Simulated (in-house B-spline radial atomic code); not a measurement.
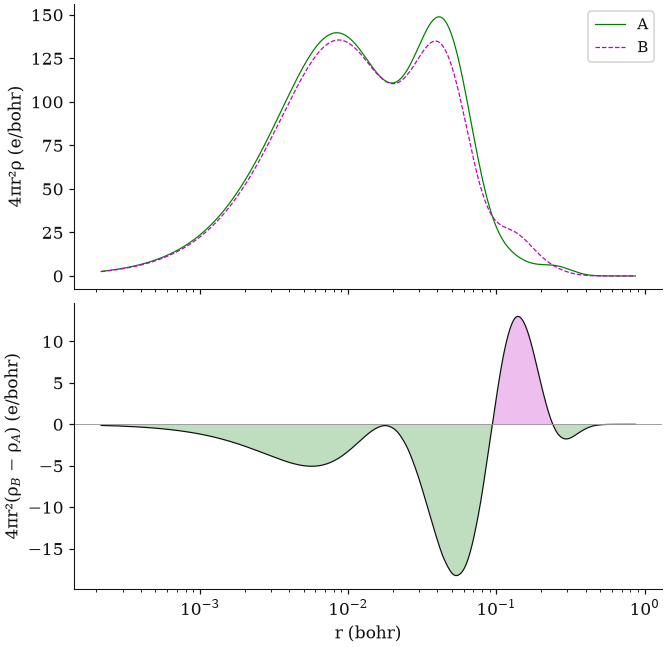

Np⁸¹⁺ (Z = 93, 12 electrons) was computed in two configurations: [He] 2s1 2p6 3s2 4f1 (open shells shared over both j by 2j + 1); [Ne] 3s1 4d1 (open shells shared over both j by 2j + 1). Method: Dirac-Hartree-Fock, average of configuration, Fermi nucleus, basis-set limit; computed with an in-house B-spline radial code.

The plot shows both radial densities and the radial density of run B less that of run A; on the logarithmic r axis, areas aren't charges.

Which run is A and which is B? Where does the charge move?

A is [Ne] 3s1 4d1 (open shells shared over both j by 2j + 1); B is [He] 2s1 2p6 3s2 4f1 (open shells shared over both j by 2j + 1). B holds 1.1 electrons more than A where the difference is positive (most at r = 0.14 bohr) and 1.1 electrons fewer where it is negative (most at r = 0.054 bohr), with no net change. The energy of B less that of A is 18.12 keV.

Cost: of two timed runs behind this, the shorter took 0.52 s of wall time and the longer 0.58 s, on one thread (processor not recorded).
